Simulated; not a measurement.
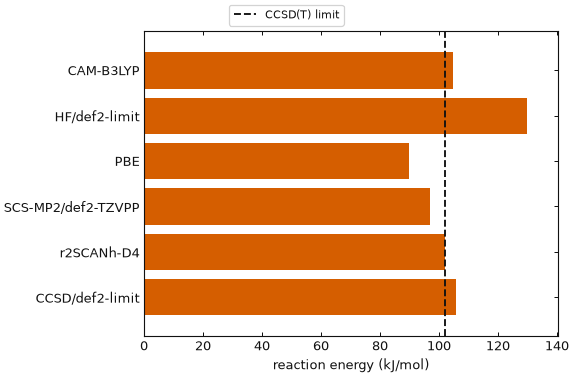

Electronic reaction energy of ZnSiH₃OCl ([SiH3][O][Zn][Cl]) + CH₆BFOSi (BC[SiH](O)F) → ZnSiH₄O₂ ([OH][Zn][O][SiH3]) + CH₅BClFSi (BC[SiH](F)Cl) (SMILES in brackets) at several levels (functionals in def2-TZVPP unless a basis is named), isolated molecules at PBE0-D4 triple-zeta geometries, minima by their frequencies, no zero-point or thermal terms. The line is frozen-core CCSD(T) at the basis limit (MP2 extrapolated from triple and quadruple zeta, plus CCSD(T) less MP2 in a smaller set). Choice of cores on heavy atoms: Zn/Cu 3s3p. No dispersion term is added to CAM-B3LYP and PBE. The distance of SCS-MP2/def2-TZVPP to the limit includes basis error.

**What do zero-point energy and temperature add?**

Zero-point change −2.6 kJ/mol; at 298.15 K and 1 bar the CCSD(T) limit plus thermal terms gives an enthalpy of reaction of 100.3 and a free energy of 96.3 kJ/mol (harmonic PBE0-D4 modes, ideal gas).

**Give the values.**

```tsv
level	kJ/mol	less CCSD(T) limit
CAM-B3LYP	104.7	2.8
HF/def2-limit	130.0	28.1
PBE	89.8	−12.1
SCS-MP2/def2-TZVPP	96.9	−5.0
r2SCANh-D4	102.0	0.1
CCSD/def2-limit	105.9	4.0
CCSD(T) limit	101.9	0.0
```

Known limits of this run: no scalar relativity up to krypton; one conformer of each flexible molecule.
